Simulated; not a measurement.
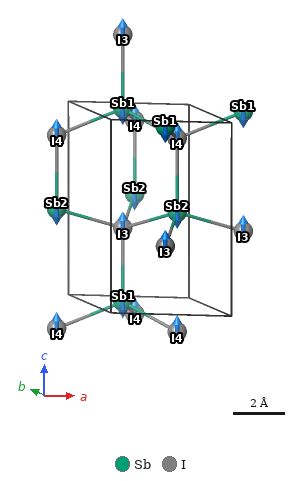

A relaxation of solid SbI (built on the wurtzite_186 type) (coarse preliminary run). The starting structure is drawn; blue arrows show the displacements (the part carried along by the change of the cell is left out), 3 times their true length.

The picture is a ball-and-stick view of the cell of the calculation, seen slightly off an axis.

Case: wurtzite type (P6_3mc, No. 186).

Computed with an electronic-structure code, DFT PBE, scalar-relativistic, plane waves, PAW.

The input:
```yaml
crystal:
  lattice:
    - [4.814676, 0.0, 0.0]
    - [-2.4073379999, 4.1696317269, 0.0]
    - [0.0, 0.0, 7.7105375786]
  atoms:
    - { symbol: Sb, position: [0.3333333333, 0.6666666667, 0.0] }
    - { symbol: Sb, position: [0.6666666667, 0.3333333333, 0.5] }
    - { symbol: I, position: [0.3333333333, 0.6666666667, 0.3821] }
    - { symbol: I, position: [0.6666666667, 0.3333333333, 0.8821] }
basis:
  ecutwfc: 420
kpoints:
  mp_grid: { grid: [6, 6, 2] }
hamiltonian:
  xc: pbe
scf:
  occupations: { method: gaussian, width: 0.1 }
  lower_state_search: "off"
output:
  forces: true
  stress: true
  eigenvalues: true
relax:
  adjacent_minimum: "off"
  f_tol: 0.04
  max_steps: 70
  cell: { stress_tol: 0.4 }
```

Command:
```bash
dft run input.yaml --threads 1 --pin off --max-ram 2560MiB --backend cpu --events-out ev --progress --plain --runs-dir out
```

Q: What happened in the run?

A: The largest moves relative to the cell, 0.22 Å, are those of Sb1, Sb2, I3 and I4. I3 goes along +c. Largest moves by element: I 0.22 Å, Sb 0.22 Å. Cell: a = b 4.815 → 5.120 Å (+6.3 %), c 7.711 → 10.323 Å (+33.9 %). Volume +51.4 %. Some distances before and after: Sb1–I3 2.946 → 4.386 Å, Sb1–I4 2.925 → 3.056 Å. Near contacts open: Sb1–I3 (2.95 → 4.39 Å), Sb2–I4 (2.95 → 4.39 Å). Among the angles between lasting bonds that change: I4–Sb1–I4 110.8° → 113.8°, Sb1–I4–Sb1 110.8° → 113.8°. The space group stays P6_3mc (No. 186). The energy falls by 414 meV per atom in 9 accepted moves (11 points after the start). The largest force component goes from 0.25 to 0.037 eV/Å. Pressure: 8.89 GPa at the start and 0.00 GPa at the end. The SCF was repeated twice at an unchanged geometry on a basis and grid sized afresh for the cell, which shifted the energy by 16.0 meV per atom at most. The run took 56 s on 1 thread of Intel(R) Xeon(R) 6975P-C (Granite Rapids), with other jobs on the host, peak memory 0.5 GiB.

Limits of the set-up: the k-point mesh may be coarse for a cell with partly filled bands.
